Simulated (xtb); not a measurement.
## Run report: B2H2Br4, frequency calculation (part 1 of 2)

B2H2Br4, computed with GFN2-xTB (xtb 6.7.1).

The geometry was optimised with GFN2-xTB.

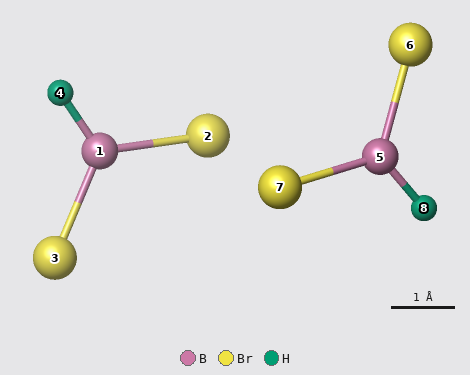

Fig. 1: The structure (ball-and-stick view, seen at a tilt; atoms are numbered from 1 in the order of the input). Bond lengths as drawn: B–Br 1.86 Å and B–H 1.17 Å.

The input (struc.tmol)
```
$coord
      0.454649208324     -4.597892633827     -0.541123075787  b
     -2.238985306979     -2.461406071848      0.200273174688  br
      1.331406541105     -5.218138542452     -3.880836055838  br
      1.570211231474     -5.557457765389      1.111234550325  h
     -0.491668943105      4.592658092462      0.568108364846  b
     -1.115788790285      4.831727344488      4.011869665319  br
      2.359493141946      2.883627579873     -0.581109680584  br
     -1.869317082480      5.526900893954     -0.888416942970  h
$end
```

File .CHRG
```
0
```

File .UHF
```
0
```

File xtb.inp
```
$symmetry
   desy=0.3
$end
```

Command:
```bash
xtb --hess --input xtb.inp -P 1 -- struc.tmol > struc.out 2> xtb.err
```

What the program printed
```
* xtb version 6.7.1
   ID    Z sym.   atoms
    1    5 b      1, 5
    2   35 br     2, 3, 6, 7
    3    1 h      4, 8

           -------------------------------------------------
          |                Calculation Setup                |
           -------------------------------------------------

          program call               : xtb --hess --input xtb.inp -P 1 -- struc.tmol
          coordinate file            : struc.tmol
          omp threads                :                     1

molecular fragmentation (1/2 indicates fragments):
11112222
# atoms in fragment 1/2:     4     4
 fragment masses (1/2) :      171.63      171.63
CMA distance (Bohr)    :   8.557
constraining FC (au)   :  0.0500

           -------------------------------------------------
          |                 G F N 2 - x T B                 |
           -------------------------------------------------

      * Hamiltonian:
        H0-scaling (s, p, d)           1.850000    2.230000    2.230000
        zeta-weighting                 0.500000
      * Dispersion:
        s8                             2.700000
        a1                             0.520000
        a2                             5.000000
        s9                             5.000000
      * Repulsion:
        kExp                           1.500000    1.000000
        rExp                           1.000000
      * Coulomb:
        alpha                          2.000000
        third order                    shell-resolved
        anisotropic                    true
        a3                             3.000000
        a5                             4.000000
        cn-shift                       1.200000
        cn-exp                         4.000000
        max-rad                        5.000000

          ...................................................
          :                      SETUP                      :
          :.................................................:
          :  # basis functions                  50          :
          :  # atomic orbitals                  46          :
          :  # shells                           18          :
          :  # electrons                        36          :
          :  max. iterations                   250          :
          :  Hamiltonian                  GFN2-xTB          :
          :  restarted?                      false          :
          :  GBSA solvation                  false          :
          :  PC potential                    false          :
          :  electronic temp.          300.0000000     K    :
          :  accuracy                    1.0000000          :
          :  -> integral cutoff          0.2500000E+02      :
          :  -> integral neglect         0.1000000E-07      :
          :  -> SCF convergence          0.1000000E-05 Eh   :
          :  -> wf. convergence          0.1000000E-03 e    :
          :  Broyden damping             0.4000000          :
          :  net charge                          0          :
          :  unpaired electrons                  0          :
          ...................................................

 iter      E             dE          RMSdq      gap      omega  full diag
   1    -19.4761756 -0.194762E+02  0.112E+01    5.73       0.0  T
   2    -19.6139268 -0.137751E+00  0.112E+01    2.15       1.0  T
   3    -19.9796132 -0.365686E+00  0.557E+00    3.86       1.0  T
   4    -19.9882965 -0.868328E-02  0.292E+00    3.29       1.0  T
   5    -20.0049751 -0.166786E-01  0.163E+00    3.95       1.0  T
   6    -20.0180171 -0.130420E-01  0.911E-01    3.68       1.0  T
   7    -20.0188087 -0.791585E-03  0.415E-01    3.64       1.0  T
   8    -20.0184419  0.366813E-03  0.298E-01    3.59       1.0  T
   9    -20.0187744 -0.332487E-03  0.201E-01    3.63       1.0  T
  10    -20.0188933 -0.118914E-03  0.123E-01    3.69       1.0  T
  11    -20.0189949 -0.101656E-03  0.455E-02    3.65       1.0  T
  12    -20.0189995 -0.457319E-05  0.361E-02    3.66       1.0  T
  13    -20.0190024 -0.291514E-05  0.165E-02    3.66       2.1  T
  14    -20.0190018  0.674602E-06  0.157E-02    3.65       2.2  T
  15    -20.0190030 -0.120805E-05  0.730E-03    3.66       4.8  T
  16    -20.0190031 -0.127659E-06  0.743E-04    3.66      47.6  T
  17    -20.0190031 -0.818510E-10  0.539E-04    3.66      65.6  T

   *** convergence criteria satisfied after 17 iterations ***

         #    Occupation            Energy/Eh            Energy/eV
      -------------------------------------------------------------
         1        2.0000           -0.8712010             -23.7066
       ...           ...                  ...                  ...
        12        2.0000           -0.4804125             -13.0727
        13        2.0000           -0.4563772             -12.4187
        14        2.0000           -0.4528573             -12.3229
        15        2.0000           -0.4490435             -12.2191
        16        2.0000           -0.4465162             -12.1503
        17        2.0000           -0.4450263             -12.1098
        18        2.0000           -0.4434430             -12.0667 (HOMO)
        19                         -0.3090548              -8.4098 (LUMO)
        20                         -0.3036064              -8.2616
        21                         -0.1264768              -3.4416
        22                         -0.1198720              -3.2619
        23                         -0.1141439              -3.1060
       ...                                ...                  ...
        46                          0.9568303              26.0367
      -------------------------------------------------------------
                  HL-Gap            0.1343882 Eh            3.6569 eV
             Fermi-level           -0.3762489 Eh          -10.2383 eV

 SCC (total)                   0 d,  0 h,  0 min,  0.034 sec
 SCC setup                      ...        0 min,  0.000 sec (  0.466%)
 Dispersion                     ...        0 min,  0.000 sec (  0.226%)
 classical contributions        ...        0 min,  0.000 sec (  0.074%)
 integral evaluation            ...        0 min,  0.005 sec ( 13.550%)
 iterations                     ...        0 min,  0.020 sec ( 59.932%)
 molecular gradient             ...        0 min,  0.008 sec ( 24.475%)
 printout                       ...        0 min,  0.000 sec (  1.169%)

         :::::::::::::::::::::::::::::::::::::::::::::::::::::
         ::                     SUMMARY                     ::
         :::::::::::::::::::::::::::::::::::::::::::::::::::::
         :: total energy             -19.954672913900 Eh    ::
         :: gradient norm              0.000107855225 Eh/a0 ::
         :: HOMO-LUMO gap              3.656888361857 eV    ::
         ::.................................................::
         :: SCC energy               -20.018989588670 Eh    ::
         :: -> isotropic ES            0.067425839459 Eh    ::
         :: -> anisotropic ES         -0.000565567546 Eh    ::
         :: -> anisotropic XC         -0.042126493503 Eh    ::
         :: -> dispersion             -0.007920232494 Eh    ::
         :: repulsion energy           0.064316674770 Eh    ::
         :: add. restraining           0.000000000000 Eh    ::
         :: total charge              -0.000000000000 e     ::
         :::::::::::::::::::::::::::::::::::::::::::::::::::::

           -------------------------------------------------
          |                Numerical Hessian                |
           -------------------------------------------------
step length          :   0.00500
SCC accuracy         :   0.30000
Hessian scale factor :   1.00000
frozen atoms in %    :   0.00000    0
RMS gradient         :   0.00011
estimated CPU  time      0.02 min

writing file <hessian>.

 projected vibrational frequencies (cm⁻¹)
eigval :       -0.00    -0.00    -0.00     0.00     0.00     0.00
eigval :        5.05     7.65    13.85    27.96    38.68    48.69
eigval :      173.81   175.34   620.42   621.68   630.73   633.32
eigval :      763.72   766.23  1063.94  1066.59  2653.63  2657.25
           -------------------------------------------------
          |                Property Printout                |
           -------------------------------------------------

    * Orbital Energies and Occupations

         #    Occupation            Energy/Eh            Energy/eV
      -------------------------------------------------------------
         1        2.0000           -0.8712003             -23.7066
       ...           ...                  ...                  ...
         6        2.0000           -0.5685660             -15.4715
         7        2.0000           -0.5225392             -14.2190
         8        2.0000           -0.5202286             -14.1561
         9        2.0000           -0.5092587             -13.8576
        10        2.0000           -0.5072242             -13.8023
        11        2.0000           -0.4870692             -13.2538
        12        2.0000           -0.4804111             -13.0727
        13        2.0000           -0.4563761             -12.4186
        14        2.0000           -0.4528566             -12.3229
        15        2.0000           -0.4490429             -12.2191
        16        2.0000           -0.4465160             -12.1503
        17        2.0000           -0.4450253             -12.1098
        18        2.0000           -0.4434422             -12.0667 (HOMO)
        19                         -0.3090519              -8.4097 (LUMO)
        20                         -0.3036036              -8.2615
        21                         -0.1264755              -3.4416
        22                         -0.1198708              -3.2618
        23                         -0.1141419              -3.1060
        24                         -0.1121809              -3.0526
        25                         -0.0054611              -0.1486
        26                         -0.0030104              -0.0819
        27                         -0.0011297              -0.0307
        28                         -0.0001151              -0.0031
        29                          0.0028355               0.0772
       ...                                ...                  ...
        46                          0.9568332              26.0368
      -------------------------------------------------------------
                  HL-Gap            0.1343903 Eh            3.6569 eV
             Fermi-level           -0.3762471 Eh          -10.2382 eV
```

Timing: the xtb run behind this (8 atoms in its input) took 1.2 s of wall time on one thread of Intel Xeon at 2.5 GHz (Skylake/Cascade Lake). The host was shared, so the time is rough.
